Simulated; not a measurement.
# CaCl3: structure types compared, part 3 of 4

2 trial structures of CaCl3 are relaxed, then compared.

DFT PBE, scalar-relativistic, plane waves, PAW.

### Step 7. A first look at the start (candidate B)

input.yaml

```yaml
crystal:
  lattice:
    - [0.0, 3.9256234172, 3.9256234172]
    - [3.9256234172, 0.0, 3.9256234172]
    - [3.9256234172, 3.9256234172, 0.0]
  atoms:
    - { symbol: Ca, position: [0.0, 0.0, 0.0] }
    - { symbol: Cl, position: [0.5, 0.5, 0.5] }
    - { symbol: Cl, position: [0.25, 0.25, 0.25] }
    - { symbol: Cl, position: [0.75, 0.75, 0.75] }
basis:
  ecutwfc: 420
kpoints:
  mp_grid: { grid: [4, 4, 4] }
hamiltonian:
  xc: pbe
scf:
  occupations: { method: gaussian, width: 0.1 }
  lower_state_search: "off"
output:
  forces: true
  stress: true
  eigenvalues: true
```

Command:

```sh
> dft run input.yaml --threads 1 --pin off --max-ram 2560MiB --backend cpu --events-out ev --progress --plain --runs-dir out
```

Log (excerpt; [...] marks lines left out):

```text
Warning: RAYON_NUM_THREADS=1 ignored (pool sized by the plan → 1); use --threads N
[...]
Pseudopotentials: kind: paw
Pseudopotential: Ca, paw, valence charge 10, recommended cutoff 420 eV (normal), Ca.paw
Pseudopotential: Cl, paw, valence charge 7, recommended cutoff 420 eV (normal), Cl.paw
Functional definition: PBE
[...]
Crystal: 4 atoms, lattice volume = 120.992 Å³
[...]
--- Stress (GPa, compression-positive) ---
       -5.319959      -0.000000      -0.000000
        0.000000      -5.319959      -0.000000
       -0.000000      -0.000000      -5.319959
  P = ⅓ Tr σ = -5.3200 GPa (-53.200 kbar)
--- Band table (eV; the first three rows and the last of 8) ---
  k-point 0: bands = ["-39.6663", "-20.5570", "-20.5570", "-20.5570", "-11.7542", "-11.0842", "-10.8096", "-0.0170", "-0.0170", "-0.0170", "0.1817", "0.1817", "0.1817", "1.3744", "1.3744", "1.3744", "5.4138", "5.7201", "5.7201", "6.5115"]
[...]
```

Wall time 1.2 s (1 thread of Arm Neoverse V2, shared host); peak memory 0.32 GiB.

From the probe: pressure -5.3 GPa, largest force 0.00 eV/Å, gap on this mesh none (metal). Stress or forces are large, so a loose relaxation on a coarse mesh comes first.

### Step 8. Coarse relaxation (candidate B)

Changes to input.yaml since step 7:

```diff
@@ -23 +23,6 @@
   eigenvalues: true
+relax:
+  adjacent_minimum: "off"
+  f_tol: 0.04
+  max_steps: 70
+  cell: { stress_tol: 0.4 }
```

Command:

```sh
> dft run input.yaml --threads 1 --pin off --max-ram 2560MiB --backend cpu --events-out ev --progress --plain --runs-dir out
```

Log:

```text
Warning: RAYON_NUM_THREADS=1 ignored (pool sized by the plan → 1); use --threads N
[... 9 set-up lines as earlier in the session ...]
Crystal: 4 atoms, lattice volume = 120.992 Å³
Basis set: ecut = 420 eV, 2421 PW (Γ), exchange–correlation on 80×80×80 points (8 copies of the dense FFT grid, shifted against one another)
Bands: 20, of which v1, the nominal top of the filled ones, is band 16 counted from 1 (15 counted from 0)
Symmetry: 48 space group operations
Space group: Fm-3m (ITA 225), of the structure as read, at distance tolerance 4.9e-5 Å
k-points: 8 of 64
[... 8 set-up lines as earlier in the session ...]
SCF iter   1: F=—  HF=-5059.942116 eV  |F-HF|=—  |Δ(HF+E_count)|=         —  Δρ=2.32e-3  dr2=1.65e-2  ethr=1.77e-3  ⟨swp⟩=6.2  Hψ=818  notcnv=0
preconditioner: auto → Kerker (q_TF=auto, 2.174 Å⁻¹)  [metal: Δε(μ)=0.055 eV  Ē_g=8.419 eV  σ=0.100 eV  W_gap=0.30  n_scr=14 (ndim 8)  ℏωp=16.2 eV  f_vac=0.000  D(μ)=13.94/eV (n_scr^D=180)]
SCF iter   2: F=—  HF=-5059.939884 eV  |F-HF|=—  |Δ(HF+E_count)|=   2.23e-3  Δρ=1.17e-3  dr2=4.66e-3  ethr=5.33e-5  ⟨swp⟩=1.0  Hψ=224  notcnv=0
SCF iter   3: F=—  HF=-5059.938915 eV  |F-HF|=—  |Δ(HF+E_count)|=   9.69e-4  Δρ=3.05e-4  dr2=3.18e-4  ethr=1.50e-5  ⟨swp⟩=2.1  Hψ=208  notcnv=0
SCF iter   4: F=—  HF=-5059.938847 eV  |F-HF|=—  |Δ(HF+E_count)|=   6.80e-5  Δρ=1.10e-4  dr2=3.19e-5  ethr=1.03e-6  ⟨swp⟩=2.2  Hψ=247  notcnv=0
SCF iter   5: F=—  HF=-5059.938845 eV  |F-HF|=—  |Δ(HF+E_count)|=   1.82e-6  Δρ=2.89e-5  dr2=2.16e-6  ethr=1.03e-7  ⟨swp⟩=2.5  Hψ=261  notcnv=0
SCF iter   6: F=—  HF=-5059.938846 eV  |F-HF|=—  |Δ(HF+E_count)|=   4.65e-7  Δρ=7.46e-6  dr2=1.05e-7  ethr=6.96e-9  ⟨swp⟩=2.8  Hψ=283  notcnv=0
SCF iter   7: F=-5059.938846 eV  HF=-5059.938846 eV  |F-HF|=7.72e-9  |Δ(HF+E_count)|=   8.48e-8  Δρ=1.88e-6  dr2=4.84e-9  ethr=3.23e-10  ⟨swp⟩=5.6  Hψ=701  notcnv=0
SCF 1 converged in 7 iterations: F = -5059.938846 eV  dr2 = 4.84e-9
relax step   1: F+E_penalty+E_count = -5059.93884574 eV  Δ(F+E_penalty+E_count) = +0.000e0 eV  max|allowed force component| = 8.095e-18 eV/Å  Δτ_max = 0.0000 Å  P = -5.320 GPa  Ω = 120.992 Å³  (7 SCF iters, dr2 threshold 1.00e-7 eV, accepted)
Crystal: 4 atoms, lattice volume = 104.974 Å³
Basis set: ecut = 420 eV, 2085 PW (Γ), exchange–correlation on 80×80×80 points (8 copies of the dense FFT grid, shifted against one another)
[... 2 set-up lines as earlier in the session ...]
iter 1 solved again at ethr=4.72e-4 eV; its pass at ethr=3.10e-3 eV (dr2=1.46e-1 eV) is discarded
SCF iter   1: F=—  HF=-5060.462767 eV  |F-HF|=—  |Δ(HF+E_count)|=         —  Δρ=6.65e-3  dr2=1.47e-1  ethr=4.72e-4  ⟨swp⟩=1.0  Hψ=922  notcnv=0
preconditioner: auto → Kerker (q_TF=auto, 2.226 Å⁻¹)  [metal: Δε(μ)=0.078 eV  Ē_g=8.413 eV  σ=0.100 eV  W_gap=0.41  n_scr=14 (ndim 8)  ℏωp=17.4 eV  f_vac=0.000  D(μ)=11.36/eV (n_scr^D=168)]
SCF iter   2: F=—  HF=-5060.428418 eV  |F-HF|=—  |Δ(HF+E_count)|=   3.43e-2  Δρ=4.09e-3  dr2=6.35e-2  ethr=4.72e-4  ⟨swp⟩=2.0  Hψ=192  notcnv=0
SCF iter   3: F=—  HF=-5060.402448 eV  |F-HF|=—  |Δ(HF+E_count)|=   2.60e-2  Δρ=1.37e-3  dr2=5.45e-3  ethr=2.05e-4  ⟨swp⟩=2.1  Hψ=267  notcnv=0
SCF iter   4: F=—  HF=-5060.400813 eV  |F-HF|=—  |Δ(HF+E_count)|=   1.64e-3  Δρ=3.66e-4  dr2=1.12e-4  ethr=1.76e-5  ⟨swp⟩=2.1  Hψ=261  notcnv=0
SCF iter   5: F=—  HF=-5060.400935 eV  |F-HF|=—  |Δ(HF+E_count)|=   1.22e-4  Δρ=6.18e-5  dr2=2.50e-6  ethr=3.60e-7  ⟨swp⟩=2.1  Hψ=282  notcnv=0
SCF iter   6: F=-5060.400939 eV  HF=-5060.400939 eV  |F-HF|=2.56e-7  |Δ(HF+E_count)|=   4.29e-6  Δρ=1.23e-5  dr2=1.64e-7  ethr=1.29e-9  ⟨swp⟩=6.1  Hψ=768  notcnv=0
SCF 2 converged in 6 iterations: F = -5060.400939 eV  dr2 = 1.64e-7
relax step   2: F+E_penalty+E_count = -5060.40093909 eV  Δ(F+E_penalty+E_count) = -4.621e-1 eV  max|allowed force component| = 3.354e-17 eV/Å  Δτ_max = 0.0000 Å  P = -3.605 GPa  Ω = 104.974 Å³  energy of the carried Pulay correction = +3.739e-4 eV  (6 SCF iters, dr2 threshold 4.00e-7 eV, accepted)
Crystal: 4 atoms, lattice volume = 89.933 Å³
Basis set: ecut = 420 eV, 1807 PW (Γ), exchange–correlation on 80×80×80 points (8 copies of the dense FFT grid, shifted against one another)
iter 1 solved again at ethr=5.76e-4 eV; its pass at ethr=3.10e-3 eV (dr2=1.79e-1 eV) is discarded
SCF iter   1: F=—  HF=-5060.641748 eV  |F-HF|=—  |Δ(HF+E_count)|=         —  Δρ=8.12e-3  dr2=1.78e-1  ethr=5.76e-4  ⟨swp⟩=1.0  Hψ=947  notcnv=0
preconditioner: auto → Kerker (q_TF=auto, 2.285 Å⁻¹)  [metal: Δε(μ)=0.104 eV  Ē_g=9.153 eV  σ=0.100 eV  W_gap=0.49  n_scr=14 (ndim 8)  ℏωp=18.8 eV  f_vac=0.000  D(μ)=9.17/eV (n_scr^D=112)]
SCF iter   2: F=—  HF=-5060.598578 eV  |F-HF|=—  |Δ(HF+E_count)|=   4.32e-2  Δρ=5.03e-3  dr2=7.41e-2  ethr=5.74e-4  ⟨swp⟩=2.0  Hψ=193  notcnv=0
SCF iter   3: F=—  HF=-5060.568122 eV  |F-HF|=—  |Δ(HF+E_count)|=   3.05e-2  Δρ=1.68e-3  dr2=5.77e-3  ethr=2.39e-4  ⟨swp⟩=2.1  Hψ=266  notcnv=0
SCF iter   4: F=—  HF=-5060.566505 eV  |F-HF|=—  |Δ(HF+E_count)|=   1.62e-3  Δρ=3.82e-4  dr2=9.06e-5  ethr=1.86e-5  ⟨swp⟩=2.4  Hψ=257  notcnv=0
SCF iter   5: F=—  HF=-5060.566597 eV  |F-HF|=—  |Δ(HF+E_count)|=   9.16e-5  Δρ=9.93e-5  dr2=1.03e-5  ethr=2.92e-7  ⟨swp⟩=2.1  Hψ=274  notcnv=0
SCF iter   6: F=-5060.566601 eV  HF=-5060.566600 eV  |F-HF|=3.95e-7  |Δ(HF+E_count)|=   3.32e-6  Δρ=1.92e-5  dr2=2.57e-7  ethr=1.29e-9  ⟨swp⟩=4.4  Hψ=822  notcnv=0
SCF 3 converged in 6 iterations: F = -5060.566601 eV  dr2 = 2.57e-7
relax step   3: F+E_penalty+E_count = -5060.56660081 eV  Δ(F+E_penalty+E_count) = -1.657e-1 eV  max|allowed force component| = 2.197e-17 eV/Å  Δτ_max = 0.0000 Å  P = +0.746 GPa  Ω = 89.933 Å³  energy of the carried Pulay correction = +7.769e-4 eV  (6 SCF iters, dr2 threshold 4.00e-7 eV, accepted)
Crystal: 4 atoms, lattice volume = 92.196 Å³
iter 1 solved again at ethr=1.58e-5 eV; its pass at ethr=3.10e-3 eV (dr2=4.88e-3 eV) is discarded
SCF iter   1: F=—  HF=-5060.572484 eV  |F-HF|=—  |Δ(HF+E_count)|=         —  Δρ=1.29e-3  dr2=4.78e-3  ethr=1.58e-5  ⟨swp⟩=1.0  Hψ=812  notcnv=0
preconditioner: auto → none  [insulator: Δε(μ)=0.106 eV  Ē_g=9.738 eV  σ=0.100 eV  W_gap=0.51  n_scr=14 (ndim 8)  ℏωp=18.5 eV  f_vac=0.000  D(μ)=9.80/eV (n_scr^D=136)  ε∞_Penn≈4.6]
SCF iter   2: F=—  HF=-5060.570428 eV  |F-HF|=—  |Δ(HF+E_count)|=   2.06e-3  Δρ=5.56e-4  dr2=3.18e-4  ethr=1.54e-5  ⟨swp⟩=2.0  Hψ=312  notcnv=0
SCF iter   3: F=—  HF=-5060.570312 eV  |F-HF|=—  |Δ(HF+E_count)|=   1.17e-4  Δρ=1.68e-4  dr2=2.71e-5  ethr=1.03e-6  ⟨swp⟩=2.0  Hψ=281  notcnv=0
iter 4 did not close the SCF: its close was put off for the readings that it lacked (scf_convergence_deferred on its scf_iter line)
SCF iter   4: F=-5060.570307 eV  HF=-5060.570306 eV  |F-HF|=2.98e-7  |Δ(HF+E_count)|=   5.57e-6  Δρ=2.57e-5  dr2=3.64e-7  ethr=8.74e-8  ⟨swp⟩=2.9  Hψ=295  notcnv=0
iter 5 did not close the SCF: its close was put off for the readings that it lacked (scf_convergence_deferred on its scf_iter line)
SCF iter   5: F=-5060.570307 eV  HF=-5060.570307 eV  |F-HF|=2.03e-8  |Δ(HF+E_count)|=   3.44e-7  Δρ=5.37e-6  dr2=1.42e-8  ethr=1.18e-9  ⟨swp⟩=2.1  Hψ=248  notcnv=0
SCF iter   6: F=-5060.570307 eV  HF=-5060.570307 eV  |F-HF|=1.56e-10  |Δ(HF+E_count)|=   2.55e-8  Δρ=5.65e-7  dr2=1.71e-10  ethr=4.60e-11  ⟨swp⟩=2.0  Hψ=492  notcnv=0
SCF 4 converged in 6 iterations: F = -5060.570307 eV  dr2 = 1.71e-10
relax step   4: F+E_penalty+E_count = -5060.57030676 eV  Δ(F+E_penalty+E_count) = -3.706e-3 eV  max|allowed force component| = 2.776e-17 eV/Å  Δτ_max = 0.0000 Å  P = -0.190 GPa  Ω = 92.196 Å³  energy of the carried Pulay correction = +7.126e-4 eV  (6 SCF iters, dr2 threshold 4.00e-7 eV, accepted)
Basis set: ecut = 420 eV, 1807 PW (Γ), exchange–correlation on 72×72×72 points (8 copies of the dense FFT grid, shifted against one another)
[... 1 set-up line as earlier in the session ...]
iter 1 solved again at ethr=3.13e-7 eV; its pass at ethr=3.10e-3 eV (dr2=9.71e-5 eV) is discarded
SCF iter   1: F=—  HF=-5060.569850 eV  |F-HF|=—  |Δ(HF+E_count)|=         —  Δρ=1.31e-4  dr2=1.86e-6  ethr=3.13e-7  ⟨swp⟩=3.0  Hψ=1282  notcnv=0
preconditioner: auto → none  [insulator: Δε(μ)=0.105 eV  Ē_g=9.636 eV  σ=0.100 eV  W_gap=0.50  n_scr=14 (ndim 8)  ℏωp=18.5 eV  f_vac=0.000  D(μ)=9.76/eV (n_scr^D=136)  ε∞_Penn≈4.7]
SCF iter   2: F=—  HF=-5060.569885 eV  |F-HF|=—  |Δ(HF+E_count)|=   3.52e-5  Δρ=6.38e-5  dr2=4.15e-7  ethr=6.00e-9  ⟨swp⟩=2.4  Hψ=250  notcnv=0
iter 3 did not close the SCF: its close was put off for the readings that it lacked (scf_convergence_deferred on its scf_iter line)
SCF iter   3: F=-5060.569886 eV  HF=-5060.569886 eV  |F-HF|=1.71e-9  |Δ(HF+E_count)|=   6.21e-7  Δρ=2.31e-6  dr2=1.21e-9  ethr=1.34e-9  ⟨swp⟩=2.9  Hψ=249  notcnv=0
iter 4 did not close the SCF: its close was put off for the readings that it lacked (scf_convergence_deferred on its scf_iter line)
SCF iter   4: F=-5060.569886 eV  HF=-5060.569886 eV  |F-HF|=0.00e0  |Δ(HF+E_count)|=   1.93e-9  Δρ=4.86e-7  dr2=1.12e-10  ethr=3.91e-12  ⟨swp⟩=2.0  Hψ=286  notcnv=0
iter 5 did not close the SCF: its close was put off for the readings that it lacked (scf_convergence_deferred on its scf_iter line)
SCF iter   5: F=-5060.569886 eV  HF=-5060.569886 eV  |F-HF|=6.37e-12  |Δ(HF+E_count)|=  3.82e-11  Δρ=1.29e-7  dr2=1.37e-11  ethr=1.00e-12  ⟨swp⟩=2.0  Hψ=221  notcnv=0
SCF iter   6: F=-5060.569886 eV  HF=-5060.569886 eV  |F-HF|=9.09e-13  |Δ(HF+E_count)|=    0.00e0  Δρ=1.54e-8  dr2=1.32e-13  ethr=1.00e-12  ⟨swp⟩=2.0  Hψ=397  notcnv=0
SCF 5 converged in 6 iterations: F = -5060.569886 eV  dr2 = 1.32e-13
relax step   5: F+E_penalty+E_count = -5060.56988557 eV  Δ(F+E_penalty+E_count) = +4.212e-4 eV  max|allowed force component| = 4.510e-17 eV/Å  Δτ_max = 0.0000 Å  P = -0.193 GPa  Ω = 92.196 Å³  stress off target by 1.93e-1 GPa  SCF on the basis re-selected at this cell (its energy is not comparable with the rows above)  (6 SCF iters)
basis re-selected at this cell: Δ(F+E_penalty+E_count) = +4.212e-4 eV, ΔP = -0.003 GPa vs the last step (what re-selecting the basis moved, of the pressure what is left beyond the Pulay correction that the steps carried, after the strain that the cell walked since its last selection, with what the two solves' SCF thresholds leave and, on support functions, any second-order correction that the steps lacked; it is no measure of the basis error at this ecutwfc). The dense FFT grid was sized anew with the basis: this SCF ran on 36×36×36 points, the steps before it on 40×40×40, so part of this shift can come from that change (see relax.cell in the input reference). This SCF's stress stands 1.93e-1 GPa from its target on what of the cell is left free (relax.cell.stress_tol is 4.00e-1 GPa) and its largest allowed force component is 4.51e-17 eV/Å (relax.f_tol is 4.00e-2 eV/Å): within both
SCF converged after 6 iterations
Free energy (F): -5060.569886 eV
Harris-Foulkes:  -5060.569886 eV  (|F-HF|=9.09e-13)
Internal energy: -5060.521110 eV  (E = F + TS)
E sigma→0 (E₀):  -5060.545498 eV
Entropy (-TS):   -0.048776 eV (-12.194 meV/atom)
Fermi energy:    4.124144 eV
--- Per-component energies (eV) ---
  E_band       = -187.087779
  E_kinetic    = 757.644476
  E_local      = -1283.115434  (includes V_loc(G=0)·N_el)
  E_nonlocal   = 148.614203
  E_hartree    = 389.896202
  E_xc         = -457.631508
  E_vxc        = -535.923438  (∫ρ·V_xc dr)
  E_paw        = -2835.307119  (= ΣΔE_a)
  E_vpaw       = -54.100258  (= ΣTr[D̂ρ^β])
  E_aug_tail   = 0.000267  (compensation charges beyond the density's cutoff)
  E_ewald      = -1780.622197
  E_smearing   = -0.048776  (= −TS)
  E_closure    = -0.000000  (closes the sum)
  Σ components = -5060.569886   (vs F -5060.569886, Δ=0.00e0)
--- Forces (eV/Å), atoms counted from 1 ---
  atom   1  Ca    -0.00000000    -0.00000000    -0.00000000
  atom   2  Cl     0.00000000     0.00000000     0.00000000
  atom   3  Cl    -0.00000000     0.00000000    -0.00000000
  atom   4  Cl     0.00000000    -0.00000000     0.00000000
  max |Σ_I F_I| component: 4.63e-18 eV/Å
--- Stress (GPa, compression-positive) ---
       -0.192818      -0.000000      -0.000000
       -0.000000      -0.192818      -0.000000
        0.000000      -0.000000      -0.192818
  P = ⅓ Tr σ = -0.1928 GPa (-1.928 kbar)
--- Band table (eV; the first three rows and the last of 8) ---
  k-point 0: bands = ["-36.0350", "-16.9684", "-16.9684", "-16.9684", "-10.2394", "-8.9151", "-8.3711", "1.6572", "1.6572", "1.6572", "1.9992", "1.9992", "1.9992", "3.8628", "3.8628", "3.8628", "8.5738", "8.5738", "9.2554", "10.2957"]
  k-point 1: bands = ["-36.0348", "-16.9767", "-16.9691", "-16.9691", "-10.0169", "-9.0271", "-8.5375", "1.2597", "1.3826", "1.3826", "2.2452", "2.2452", "2.7486", "3.5854", "3.8838", "3.8838", "9.1060", "9.1060", "9.7780", "10.1372"]
  k-point 2: bands = ["-36.0346", "-16.9849", "-16.9699", "-16.9699", "-9.6268", "-9.3023", "-8.7071", "1.2144", "1.2199", "1.2199", "2.3607", "2.3607", "2.5771", "3.9493", "3.9493", "4.0360", "9.5018", "9.5934", "9.5934", "10.0450"]
  k-point 7: bands = ["-36.0345", "-16.9790", "-16.9790", "-16.9725", "-9.2560", "-9.2560", "-9.1539", "0.3729", "1.4365", "1.4365", "1.7676", "3.2620", "3.3785", "3.9387", "3.9387", "3.9868", "9.2568", "9.3780", "9.5400", "9.5400"]
--- Relaxed structure (4 steps of the walk, 4 accepted, 1 SCFs on fresh bases) ---
  F+E_penalty+E_count = -5060.56988557 eV   max|allowed force component| = 4.510e-17 eV/Å   (the final SCF, on the basis selected at the relaxed cell)
  cell:  # Å, volume = 92.1960 Å³
    - [-1.1464587074015077e-33, 3.5855909201823817, 3.585590920182382]
    - [3.585590920182382, -9.171669659212062e-34, 3.585590920182382]
    - [3.585590920182382, 3.5855909201823817, -7.133520846053826e-34]
  atoms:
    - { symbol: Ca, position: [2.619114510613398e-34, -1.8550996436149527e-34, -1.4935340794668593e-34] }
    - { symbol: Cl, position: [0.5, 0.5, 0.5] }
    - { symbol: Cl, position: [0.25, 0.25, 0.25] }
    - { symbol: Cl, position: [0.75, 0.7499999999999998, 0.7500000000000001] }
```

It took 6.1 s on 1 thread of Arm Neoverse V2, shared host; peak memory 0.34 GiB.

Step by step:

| step | energy from step 1 (eV/cell) | largest force component (eV/Å) | pressure (GPa) | volume (Å³) |
| --- | --- | --- | --- | --- |
| 1 | 0.0000 | 0.0000 | -5.32 | 120.99 |
| 2 | -0.4621 | 0.0000 | -3.60 | 104.97 |
| 3 | -0.6278 | 0.0000 | 0.75 | 89.93 |
| 4 | -0.6315 | 0.0000 | -0.19 | 92.20 |
| 5 | -0.6310 | 0.0000 | -0.19 | 92.20 |

Step 1 is the start. Step 5 repeats the geometry before it on a plane-wave basis chosen anew for that cell, so its energy need not be comparable with the rows above.

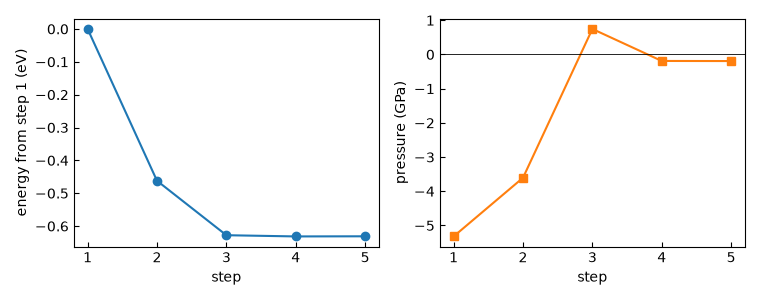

Energy and pressure along the relaxation.

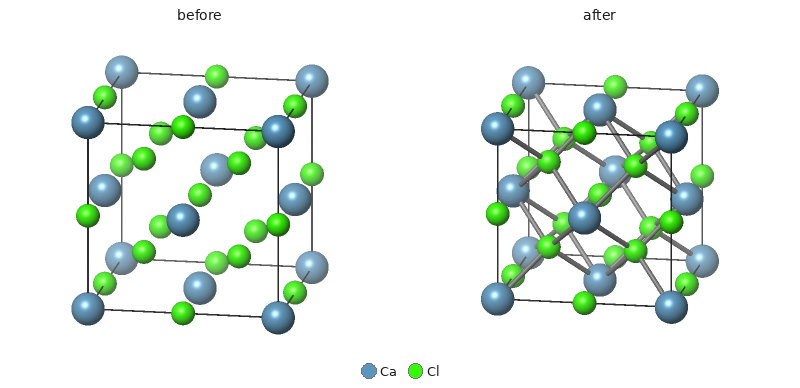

Before and after, at one scale.

Lengths and angles in the start's conventional setting:

|  | before | after | change |
| --- | --- | --- | --- |
| a (Å) | 7.851 | 7.171 | -8.7 % |
| b (Å) | 7.851 | 7.171 | -8.7 % |
| c (Å) | 7.851 | 7.171 | -8.7 % |
| volume (Å³/atom) | 30.25 | 23.05 | -23.8 % |
| shortest distance (Å) | 3.400 | 3.105 | -8.7 % |
| space group (0.01 Å) | Fm-3m | Fm-3m | same |

Forces and stress were held to the start's 48 operations: a distortion of lower symmetry was not tested.

### Step 9. Relaxing cell and atoms (candidate B)

input.yaml

```yaml
crystal:
  lattice:
    - [0.0, 3.5855909202, 3.5855909202]
    - [3.5855909202, 0.0, 3.5855909202]
    - [3.5855909202, 3.5855909202, 0.0]
  atoms:
    - { symbol: Ca, position: [0.0, 0.0, 0.0] }
    - { symbol: Cl, position: [0.5, 0.5, 0.5] }
    - { symbol: Cl, position: [0.25, 0.25, 0.25] }
    - { symbol: Cl, position: [0.75, 0.75, 0.75] }
basis:
  ecutwfc: 420
kpoints:
  mp_grid: { grid: [12, 12, 12] }
hamiltonian:
  xc: pbe
scf:
  occupations: { method: gaussian, width: 0.1 }
output:
  forces: true
  stress: true
  eigenvalues: true
relax:
  adjacent_minimum: "off"
  f_tol: 0.01
  max_steps: 80
  cell: { stress_tol: 0.05 }
```

Command:

```sh
> dft run input.yaml --threads 1 --pin off --max-ram 2560MiB --backend cpu --events-out ev --progress --plain --runs-dir out
```

Log (excerpt; [...] marks lines left out):

```text
Warning: RAYON_NUM_THREADS=1 ignored (pool sized by the plan → 1); use --threads N
[...]
[... 4 set-up lines as earlier in the session ...]
[...]
Crystal: 4 atoms, lattice volume = 92.196 Å³
[...]
  cell:  # Å, volume = 91.8883 Å³
    - [0.0, 3.5815970313336245, 3.5815970313336245]
    - [3.5815970313336245, 5.573063160979551e-35, 3.5815970313336245]
    - [3.5815970313336245, 3.5815970313336245, 3.0253771445317565e-35]
  atoms:
    - { symbol: Ca, position: [-5.748973989166014e-35, 5.189463138638907e-35, 3.259150704320392e-35] }
    - { symbol: Cl, position: [0.5, 0.5, 0.5] }
    - { symbol: Cl, position: [0.25, 0.25, 0.25] }
    - { symbol: Cl, position: [0.75, 0.75, 0.75] }
```

Run time: 20 s. Hardware: 1 thread of Arm Neoverse V2, shared host; peak memory 0.41 GiB.

Step by step:

```csv
step,E - E(step 1) (eV/cell),largest force component (eV/Å),pressure (GPa),volume (Å³)
1,0.0000,0.0000,-0.14,92.20
2,-0.0002,0.0000,-0.02,91.89
3,-0.0002,0.0000,-0.02,91.89
```

Step 1 is the start. Step 3 repeats the geometry before it on a plane-wave basis chosen anew for that cell, so its energy need not be comparable with the rows above.

Lengths and angles in the start's conventional setting:

|  | before | after | change |
| --- | --- | --- | --- |
| a (Å) | 7.171 | 7.163 | -0.1 % |
| b (Å) | 7.171 | 7.163 | -0.1 % |
| c (Å) | 7.171 | 7.163 | -0.1 % |
| volume (Å³/atom) | 23.05 | 22.97 | -0.3 % |
| shortest distance (Å) | 3.105 | 3.102 | -0.1 % |
| space group (0.01 Å) | Fm-3m | Fm-3m | same |

Forces and stress were held to the start's 48 operations: a distortion of lower symmetry was not tested.

[end of part 3 of 4]
